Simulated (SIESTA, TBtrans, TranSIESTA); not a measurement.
**Green-function transport: 3 layers of NaF(001) between Nb(100) leads (relaxed at zero bias, lead layers held)**

Which level of theory is enough for the transmission of 3 layers of NaF(001) between Nb(100) leads (relaxed at zero bias, lead layers held)? The current runs along the third cell vector; the first and last atoms are layers of the leads.

Calculated with SIESTA 5.4.2, TranSIESTA 5.4.2 and TBtrans 5.4.2; PBE, numerical atomic orbitals (DZP), PseudoDojo norm-conserving files converted to PSML; other levels are named step by step, in the first sound run; inputs show where later runs differ.

### 1. Starting point

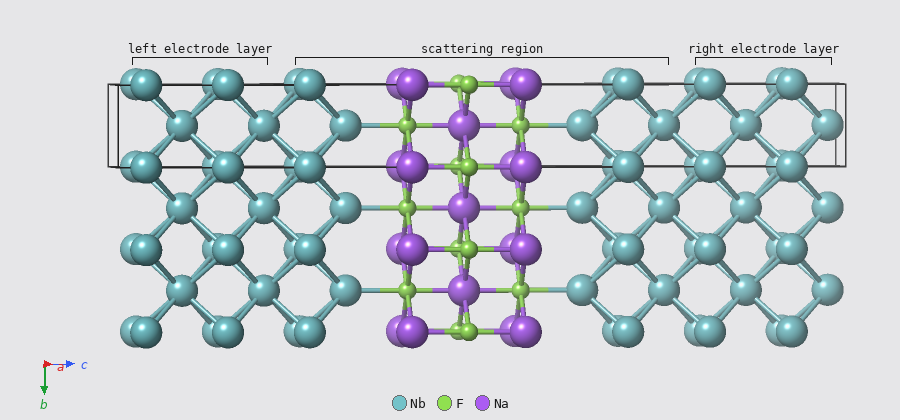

The cell as given, from the side, with the c axis across the page (niobium teal, fluorine green, sodium purple). 1×3×1 cells are drawn. Some periodic images of atoms are drawn too.

The cell holds 19 atoms: 13 Nb, 3 F and 3 Na. Its edges and angles: a = 3.320 Å, b = 3.320 Å, c = 29.520 Å, α = 90.0°, β = 90.0°, γ = 90.0°. Regions: left electrode layer, 4 atoms (4 Nb); scattering region, 11 atoms (5 Nb, 3 F and 3 Na); right electrode layer, 4 atoms (4 Nb). The structure's axis is c.

### 2. Relaxing the channel

The cell was put together by a script, and a conductance hangs on how the channel binds, so the channel relaxes first, in a cell of fixed length. The input lists the atoms that are held; the electrode layers are among them, since they must match the electrode run.

RELAX.fdf

```
SystemLabel RELAX
NumberOfAtoms 19
NumberOfSpecies 3
%block ChemicalSpeciesLabel
  1 41 Nb
  2 9 F
  3 11 Na
%endblock ChemicalSpeciesLabel
LatticeConstant 1.0 Ang
%block LatticeVectors
  3.320000 0.000000 0.000000
  0.000000 3.320000 0.000000
  0.000000 0.000000 29.520000
%endblock LatticeVectors
AtomicCoordinatesFormat Ang
%block AtomicCoordinatesAndAtomicSpecies
  0.000000 0.000000 0.830000 1
  1.660000 1.660000 2.490000 1
  0.000000 0.000000 4.150000 1
  1.660000 1.660000 5.810000 1
  0.000000 0.000000 7.470000 1
  1.660000 1.660000 9.130000 1
  1.660000 1.660000 11.630000 2
  0.000000 0.000000 11.630000 3
  0.000000 0.000000 13.930000 2
  1.660000 1.660000 13.930000 3
  1.660000 1.660000 16.230000 2
  0.000000 0.000000 16.230000 3
  1.660000 1.660000 18.730000 1
  0.000000 0.000000 20.390000 1
  1.660000 1.660000 22.050000 1
  0.000000 0.000000 23.710000 1
  1.660000 1.660000 25.370000 1
  0.000000 0.000000 27.030000 1
  1.660000 1.660000 28.690000 1
%endblock AtomicCoordinatesAndAtomicSpecies
XC.Functional GGA
XC.Authors PBE
PAO.BasisSize DZP
PAO.EnergyShift 0.01 Ry
PAO.SplitNorm 0.15
Mesh.Cutoff 250 Ry
ElectronicTemperature 800 K
Spin non-polarized
MaxSCFIterations 70
SCF.MustConverge true
SCF.DM.Tolerance 0.001
SCF.H.Tolerance 0.01 eV
SCF.Mixer.Method Pulay
SCF.Mixer.Weight 0.05
SCF.Mixer.History 10
WriteMullikenPop 1
%block kgrid.MonkhorstPack
  6 0 0 0.0
  0 6 0 0.0
  0 0 2 0.0
%endblock kgrid.MonkhorstPack
Diag.ParallelOverK true
MD.TypeOfRun Broyden
MD.Steps 16
MD.MaxForceTol 0.08 eV/Ang
MD.MaxDispl 0.15 Ang
Geometry.Must.Converge false
WriteForces true
WriteMDXmol true
%block Geometry.Constraints
  atom [1 -- 4]
  atom [16 -- 19]
%endblock Geometry.Constraints
```

On the command line:

```console
> OMP_NUM_THREADS=1 mpirun -n 4 siesta RELAX.fdf > relax.out
```

The program printed:

```text
[set-up: chosen lines alone; mixer, timer, moment and ruler lines and repeats of a warning are left out throughout]
                           *  WELCOME TO SIESTA  *
reinit: Reading from file RELAX.fdf
reinit: System Label: RELAX
Semicore shell(s) with  8 electrons included in the valence for Nb
Semicore shell(s) with  8 electrons included in the valence for Na
%block PAO.Basis                 # Define Basis set
# WARNING: This information might be incomplete!
Nb                    5                    # Species label, number of l-shells
 n=4   0   1                         # n, l, Nzeta
   3.051
   1.000
 n=5   0   2                         # n, l, Nzeta
   7.969      5.996
   1.000      1.000
 n=4   1   1                         # n, l, Nzeta
   3.497
   1.000
 n=5   1   1                         # n, l, Nzeta
   7.969
   1.000
 n=4   2   2                         # n, l, Nzeta
   6.142      4.248
   1.000      1.000
F                     2                    # Species label, number of l-shells
 n=2   0   2                         # n, l, Nzeta
   3.215      2.050
   1.000      1.000
 n=2   1   2 P   1                   # n, l, Nzeta, Polarization, NzetaPol
   3.929      2.489
   1.000      1.000
Na                    4                    # Species label, number of l-shells
 n=2   0   1                         # n, l, Nzeta
   2.609
   1.000
 n=3   0   2                         # n, l, Nzeta
   8.808      6.635
   1.000      1.000
 n=2   1   1                         # n, l, Nzeta
   3.003
   1.000
 n=3   1   1                         # n, l, Nzeta
   8.808
   1.000
%endblock PAO.Basis
siesta: System type = bulk
initatomlists: Number of atoms, orbitals, and projectors:     19   313   297
redata: Spin configuration                          = none
redata: Mesh Cutoff                                 =   250.0000 Ry
redata: Max. number of SCF Iter                     =       70
Total number of electrons:   217.000000
siesta: k-grid: Number of k-points = 46
  [ 1 -- 4 ]
  [ 16 -- 19 ]
                        Begin Broyden opt. move =      0
Attempting to read DM from file... Failed...
InitMesh: MESH = 32 x 32 x 288 = 294912
InitMesh: Mesh cutoff (required, used) =   250.000   256.759 Ry
[...]
iscf     Eharris(eV)        E_KS(eV)     FreeEng(eV)     dDmax    Ef(eV) dHmax(eV)
   scf:    1   -27531.729273   -27701.343132   -27701.564211  0.521322 -2.994061 45.792072
   scf:    2   -19232.281022   -25148.236073   -25148.483336  1.216986 -2.336323392.952365
   scf:    3   -27627.466460   -27755.658495   -27755.902281  1.065842 -2.956139 14.002510
   scf:    4   -27757.091790   -27759.035934   -27759.295058  0.081199 -2.997692 11.598888
   scf:    5   -27634.720564   -27717.635907   -27717.979363  0.225069 -3.308319 51.148389
   scf:    6   -27780.032208   -27765.073382   -27765.372529  0.180542 -3.382314 12.359695
   scf:    7   -27766.363647   -27765.961468   -27766.257615  0.017716 -3.408749 10.636187
   scf:    8   -27152.552984   -27553.718329   -27554.059556  0.287283 -3.924716 98.917447
   scf:    9   -27450.074227   -27503.209458   -27503.548313  0.040230 -3.928504109.755524
   scf:   10   -26756.285531   -27580.799374   -27581.023029  0.674146 -4.067527 92.427715
   scf:   11   -27805.570550   -27711.419683   -27711.642372  0.100847 -4.026036 52.882626
   scf:   12   -27768.226653   -27742.639796   -27742.865102  0.043518 -3.981465 36.951276
[... 311 or more further cycles, with the geometry moves between them ...]
   scf:   20   -27772.635116   -27770.593352   -27770.842939  0.030548 -3.931722  7.707486
   scf:   21   -27769.891660   -27770.380425   -27770.629789  0.012913 -3.965077  7.850347
   scf:   22   -27767.335681   -27769.558767   -27769.806846  0.030345 -3.922024 11.855122
   scf:   23   -27772.257212   -27771.564419   -27771.815179  0.029841 -3.908513  2.552076
   scf:   24   -27771.709292   -27771.695399   -27771.948551  0.010481 -3.900800  0.198485
   scf:   25   -27771.692602   -27771.694581   -27771.947544  0.001164 -3.903579  0.353498
   scf:   26   -27771.694091   -27771.696027   -27771.949511  0.002386 -3.903027  0.118933
   scf:   27   -27771.696474   -27771.696372   -27771.949811  0.000773 -3.903301  0.033861
   scf:   28   -27771.696494   -27771.696473   -27771.949937  0.002111 -3.903468  0.037382
   scf:   29   -27771.696201   -27771.696379   -27771.949968  0.000351 -3.903148  0.029966
   scf:   30   -27771.696472   -27771.696437   -27771.949991  0.000435 -3.903451  0.010818
   scf:   31   -27771.696417   -27771.696427   -27771.949996  0.000237 -3.903400  0.008629
SCF Convergence by DM+H criterion
max |DM_out - DM_in|         :     0.0002373120
max |H_out - H_in|      (eV) :     0.0086287990
SCF cycle converged after 31 iterations
[...]
siesta: E_KS(eV) =           -27771.6964
[...]
Max    0.062469    constrained
[...]
outcoor: Relaxed atomic coordinates (Ang):
[...]
siesta: Final energy (eV):
siesta:  Band Struct. =   -5800.126873
siesta:       Kinetic =    9994.581670
siesta:       Hartree =    6456.419181
siesta:         Edftu =       0.000000
siesta:       Eso     =       0.000000
siesta:    Ext. field =       0.000000
siesta:         Exch. =   -5250.316459
siesta:         Corr. =    -377.834069
siesta:     Bulk bias =       0.000000
siesta:   Exch.-corr. =   -5628.150528
siesta:  Ion-electron =  -23984.536645
siesta:       Ion-ion =  -14610.010106
siesta:       Ekinion =       0.000000
siesta: D3 dispersion =       0.000000
siesta:         Total =  -27771.696427
siesta:         Fermi =      -3.903400
siesta: Atomic forces (eV/Ang):
siesta:      1   -0.000000   -0.000000   -0.160605
siesta:      2    0.000000   -0.000000    0.257288
siesta:      3   -0.000000   -0.000000   -0.361704
siesta:      4    0.000000   -0.000000    0.225508
siesta:      5   -0.000000   -0.000000    0.003856
siesta:      6   -0.000000   -0.000000    0.019678
siesta:      7   -0.000000   -0.000000   -0.053645
siesta:      8    0.000000   -0.000001   -0.041960
siesta:      9    0.000000    0.000000    0.003804
siesta:     10    0.000001   -0.000001   -0.000422
siesta:     11   -0.000000   -0.000000    0.030972
siesta:     12   -0.000000    0.000000    0.062469
siesta:     13   -0.000000    0.000000    0.008974
siesta:     14    0.000000    0.000000    0.027479
siesta:     15   -0.000000   -0.000000    0.044088
siesta:     16    0.000000    0.000000    0.136389
siesta:     17   -0.000000   -0.000000   -0.295091
siesta:     18   -0.000000   -0.000000    0.089106
siesta:     19    0.000000    0.000000    0.039390
siesta: ----------------------------------------
siesta:    Tot    0.000001   -0.000001    0.035574
[...]
WARNING: BASIS_ENTHALPY and BASIS_HARRIS_ENTHALPY files are deprecated. They will be removed in future releases.
[...]
Mulliken Atomic Populations:
Atom #   charge [q] valence [e]  Species
     1     0.000118   12.999882  Nb
     2     0.004014   12.995986  Nb
     3    -0.010610   13.010610  Nb
     4     0.005765   12.994235  Nb
     5    -0.041159   13.041159  Nb
     6     0.046355   12.953645  Nb
     7    -0.352873    7.352873  F
     8     0.336443    8.663557  Na
     9    -0.413700    7.413700  F
    10     0.432279    8.567721  Na
    11    -0.354495    7.354495  F
    12     0.343438    8.656562  Na
    13     0.040118   12.959882  Nb
    14    -0.037356   13.037356  Nb
    15     0.003460   12.996540  Nb
    16    -0.009115   13.009115  Nb
    17     0.003810   12.996190  Nb
    18    -0.001241   13.001241  Nb
    19     0.004748   12.995252  Nb
--------------------
 Total    -0.000000
[...]
Job completed
Job completed
```

The job ended after 14 min (4 MPI ranks of Arm Neoverse V2, shared host; peak memory 1.1 GiB).

Step by step:

| step | energy less that of the first step (eV) |
| --- | --- |
| 1 | 0.0000 |
| 2 | -0.0768 |
| 3 | -0.2278 |
| 4 | -0.1637 |
| 5 | -0.1793 |
| 6 | -0.1988 |
| 7 | -0.1619 |
| 8 | -0.1351 |
| 9 | -0.1505 |
| 10 | -0.2407 |
| 11 | -0.2423 |
| 12 | -0.2744 |
| 13 | -0.2850 |
| 14 | -0.2843 |
| 15 | -0.2781 |

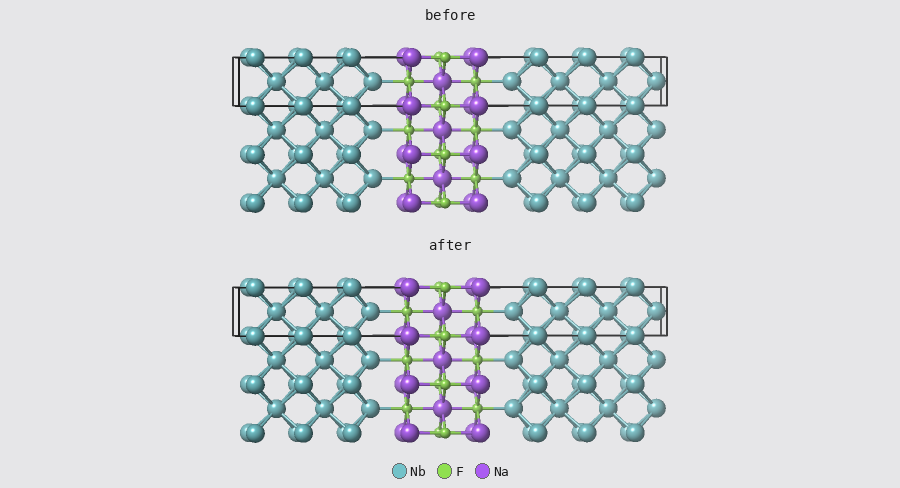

Before and after, at one scale.

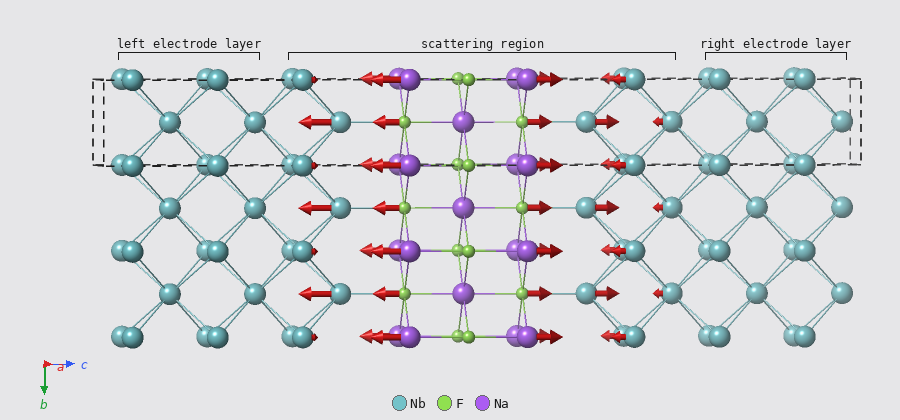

Displacements in the relaxation, exaggerated; the longest in the cell stands for 0.16 Å. 1×3×1 cells are drawn. Some periodic images of atoms are drawn too.

The atoms that moved most (Å):

| atom | dx | dy | dz | length |
| --- | --- | --- | --- | --- |
| Nb6 | 0.000 | 0.000 | -0.160 | 0.160 |
| Na8 | 0.000 | 0.000 | -0.149 | 0.149 |
| F7 | 0.000 | 0.000 | -0.129 | 0.129 |
| Na12 | 0.000 | 0.000 | 0.127 | 0.127 |
| F11 | 0.000 | 0.000 | 0.118 | 0.118 |
| Nb13 | 0.000 | 0.000 | 0.116 | 0.116 |
| Nb14 | 0.000 | 0.000 | -0.070 | 0.070 |
| Nb15 | 0.000 | 0.000 | -0.049 | 0.049 |

The relaxed structure:

```cif
data_structure
_symmetry_space_group_name_H-M 'P 1'
_symmetry_Int_Tables_number 1
_cell_length_a 3.3200
_cell_length_b 3.3200
_cell_length_c 29.5200
_cell_angle_alpha 90.000
_cell_angle_beta 90.000
_cell_angle_gamma 90.000
_cell_volume 325.38
loop_
_atom_site_label
_atom_site_type_symbol
_atom_site_fract_x
_atom_site_fract_y
_atom_site_fract_z
_atom_site_occupancy
Nb1 Nb 0.00000 0.00000 0.02812 1
Nb2 Nb 0.50000 0.50000 0.08435 1
Nb3 Nb 0.00000 0.00000 0.14058 1
Nb4 Nb 0.50000 0.50000 0.19682 1
Nb5 Nb 0.00000 0.00000 0.25407 1
Nb6 Nb 0.50000 0.50000 0.30388 1
F7 F 0.50000 0.50000 0.38961 1
Na8 Na 0.00000 0.00000 0.38893 1
F9 F 0.00000 0.00000 0.47202 1
Na10 Na 0.50000 0.50000 0.47210 1
F11 F 0.50000 0.50000 0.55381 1
Na12 Na 0.00000 0.00000 0.55409 1
Nb13 Nb 0.50000 0.50000 0.63843 1
Nb14 Nb 0.00000 0.00000 0.68836 1
Nb15 Nb 0.50000 0.50000 0.74528 1
Nb16 Nb 0.00000 0.00000 0.80318 1
Nb17 Nb 0.50000 0.50000 0.85942 1
Nb18 Nb 0.00000 0.00000 0.91565 1
Nb19 Nb 0.50000 0.50000 0.97188 1
```

Numbers from this step:

```
free energy                            : -27771.9500 eV
Fermi energy                           : -3.903 eV
orbitals                               : 313
largest force component on a free atom : 0.06247 eV/Å
geometry steps                         : 16
```

The path lists 15 of the run's 16 geometries; the energy of the last one is missing from the table. From the first geometry to the last the energy changes by -0.287 eV.

### 3. Bulk run of the lead

This step: PBE, numerical atomic orbitals (DZP), PseudoDojo norm-conserving files converted to PSML; periodic bulk run (SIESTA 5.4.2).

System of this step: principal layer of the lead. The structure is cubic, space group Im-3m (No. 229). The conventional cell has a = 3.320 Å, b = 3.320 Å, c = 3.320 Å, α = 90.00°, β = 90.00°, γ = 90.00°. Nb has 8 Nb at 2.88 Å nearest.

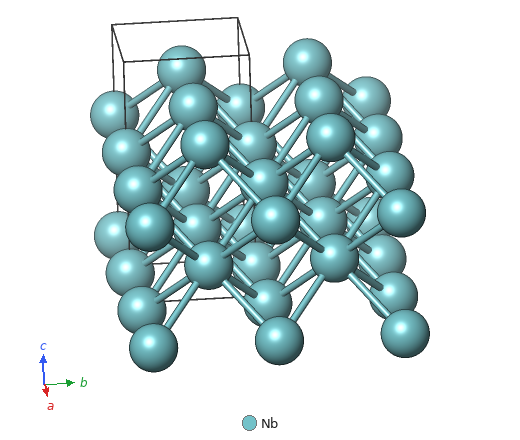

The cell of this step (niobium teal). 3×2×1 cells are drawn. Some periodic images of atoms are drawn too.

The half-infinite leads enter through self-energies, which come from the Hamiltonian of one bulk principal layer. This run also gives the lead's Fermi level, to which the junction is matched.

ELEC.fdf

```
SystemLabel ELEC
NumberOfAtoms 4
NumberOfSpecies 3
%block ChemicalSpeciesLabel
  1 41 Nb
  2 9 F
  3 11 Na
%endblock ChemicalSpeciesLabel
LatticeConstant 1.0 Ang
%block LatticeVectors
  3.320000 0.000000 0.000000
  0.000000 3.320000 0.000000
  0.000000 0.000000 6.640000
%endblock LatticeVectors
AtomicCoordinatesFormat Ang
%block AtomicCoordinatesAndAtomicSpecies
  0.000000 0.000000 0.830000 1
  1.660000 1.660000 2.490000 1
  0.000000 0.000000 4.150000 1
  1.660000 1.660000 5.810000 1
%endblock AtomicCoordinatesAndAtomicSpecies
XC.Functional GGA
XC.Authors PBE
PAO.BasisSize DZP
PAO.EnergyShift 0.01 Ry
PAO.SplitNorm 0.15
Mesh.Cutoff 300 Ry
ElectronicTemperature 300 K
Spin non-polarized
MaxSCFIterations 200
SCF.MustConverge true
SCF.DM.Tolerance 0.0001
SCF.H.Tolerance 0.001 eV
SCF.Mixer.Method Pulay
SCF.Mixer.Weight 0.05
SCF.Mixer.History 10
WriteMullikenPop 1
%block kgrid.MonkhorstPack
  8 0 0 0.0
  0 8 0 0.0
  0 0 14 0.0
%endblock kgrid.MonkhorstPack
Diag.ParallelOverK true
TS.HS.Save true
TS.DE.Save true
```

On the command line:

```console
> OMP_NUM_THREADS=1 mpirun -n 4 siesta ELEC.fdf > dzp.lead.out
```

The program printed:

```text
[set-up: chosen lines alone; mixer, timer, moment and ruler lines and repeats of a warning are left out throughout]
                           *  WELCOME TO SIESTA  *
reinit: Reading from file ELEC.fdf
reinit: System Label: ELEC
Semicore shell(s) with  8 electrons included in the valence for Nb
Semicore shell(s) with  8 electrons included in the valence for Na
%block PAO.Basis                 # Define Basis set
# WARNING: This information might be incomplete!
Nb                    5                    # Species label, number of l-shells
 n=4   0   1                         # n, l, Nzeta
   3.051
   1.000
 n=5   0   2                         # n, l, Nzeta
   7.969      5.996
   1.000      1.000
 n=4   1   1                         # n, l, Nzeta
   3.497
   1.000
 n=5   1   1                         # n, l, Nzeta
   7.969
   1.000
 n=4   2   2                         # n, l, Nzeta
   6.142      4.248
   1.000      1.000
F                     2                    # Species label, number of l-shells
 n=2   0   2                         # n, l, Nzeta
   3.215      2.050
   1.000      1.000
 n=2   1   2 P   1                   # n, l, Nzeta, Polarization, NzetaPol
   3.929      2.489
   1.000      1.000
Na                    4                    # Species label, number of l-shells
 n=2   0   1                         # n, l, Nzeta
   2.609
   1.000
 n=3   0   2                         # n, l, Nzeta
   8.808      6.635
   1.000      1.000
 n=2   1   1                         # n, l, Nzeta
   3.003
   1.000
 n=3   1   1                         # n, l, Nzeta
   8.808
   1.000
%endblock PAO.Basis
siesta: System type = bulk
initatomlists: Number of atoms, orbitals, and projectors:      4    76    72
redata: Spin configuration                          = none
redata: Mesh Cutoff                                 =   300.0000 Ry
redata: Max. number of SCF Iter                     =      200
Total number of electrons:    52.000000
siesta: k-grid: Number of k-points = 488
Attempting to read DM from file... Failed...
InitMesh: MESH = 36 x 36 x 72 = 93312
InitMesh: Mesh cutoff (required, used) =   300.000   324.961 Ry
[...]
iscf     Eharris(eV)        E_KS(eV)     FreeEng(eV)     dDmax    Ef(eV) dHmax(eV)
   scf:    1    -6754.070639    -6773.081475    -6773.093481  0.526254 -3.114716  5.686285
   scf:    2    -6774.182425    -6773.636657    -6773.648415  0.037986 -3.201738  5.223705
   scf:    3    -6778.350774    -6776.643032    -6776.654713  0.345090 -4.168446  0.108841
   scf:    4    -6776.640636    -6776.643887    -6776.656097  0.016405 -4.121318  0.179171
   scf:    5    -6776.647323    -6776.646011    -6776.658096  0.006923 -4.192911  0.007949
   scf:    6    -6776.646003    -6776.646008    -6776.658097  0.000390 -4.187787  0.004258
   scf:    7    -6776.646025    -6776.646017    -6776.658099  0.000296 -4.189107  0.000331
mix: Pulay -- inversion failed, > SVD [rank/size] 3 / 6
   scf:    8    -6776.646017    -6776.646017    -6776.658099  0.000004 -4.189087  0.000284
SCF Convergence by DM+H criterion
max |DM_out - DM_in|         :     0.0000039908
max |H_out - H_in|      (eV) :     0.0002842325
SCF cycle converged after 8 iterations
[...]
siesta: E_KS(eV) =            -6776.6460
[...]
Max    0.000000    constrained
[...]
siesta: Final energy (eV):
siesta:  Band Struct. =   -1416.635031
siesta:       Kinetic =    1967.028169
siesta:       Hartree =     814.526539
siesta:         Edftu =       0.000000
siesta:       Eso     =       0.000000
siesta:    Ext. field =       0.000000
siesta:         Exch. =   -1319.480680
siesta:         Corr. =     -99.450600
siesta:     Bulk bias =       0.000000
siesta:   Exch.-corr. =   -1418.931280
siesta:  Ion-electron =   -3940.577686
siesta:       Ion-ion =   -4198.691760
siesta:       Ekinion =       0.000000
siesta: D3 dispersion =       0.000000
siesta:         Total =   -6776.646017
siesta:         Fermi =      -4.189087
[...]
WARNING: BASIS_ENTHALPY and BASIS_HARRIS_ENTHALPY files are deprecated. They will be removed in future releases.
[...]
Mulliken Atomic Populations:
Atom #   charge [q] valence [e]  Species
     1     0.000000   13.000000  Nb
     2    -0.000000   13.000000  Nb
     3     0.000000   13.000000  Nb
     4    -0.000000   13.000000  Nb
--------------------
 Total     0.000000
[...]
Job completed
Job completed
```

Run time: 12 s. Hardware: 4 MPI ranks; peak memory 0.77 GiB.

This step gave:

```yaml
free_energy: -6776.6581 eV
fermi_energy: -4.189 eV
orbitals: 76
largest_coupling_past_the_next_principal_layer: 0 eV
```

SIESTA lists orbital radii in bohr. The longest on the lead's atoms, 7.97 bohr, is 4.22 Å, so two such orbitals overlap up to 8.43 Å; the nearest atoms of layers two apart are 8.63 Å apart. The projectors of the pseudopotentials let the Hamiltonian reach a little farther than the overlap.

A principal layer may touch only the next one. The stored Hamiltonian has no element past the next layer.

[end of part 1 of 4]

[Logs are printed without paths, hosts, clocks, repeated set-up lines and the standing remarks that a program may print on its own settings, such as how far it seeks lower states.]

[Hosts, paths, dates, database ids (printed as entryN), source tags and the programs' standing remarks are cut or masked in the printed files.]

[The hand estimate by Mott's formula is printed only where it lies within 25 % of the full integral.]
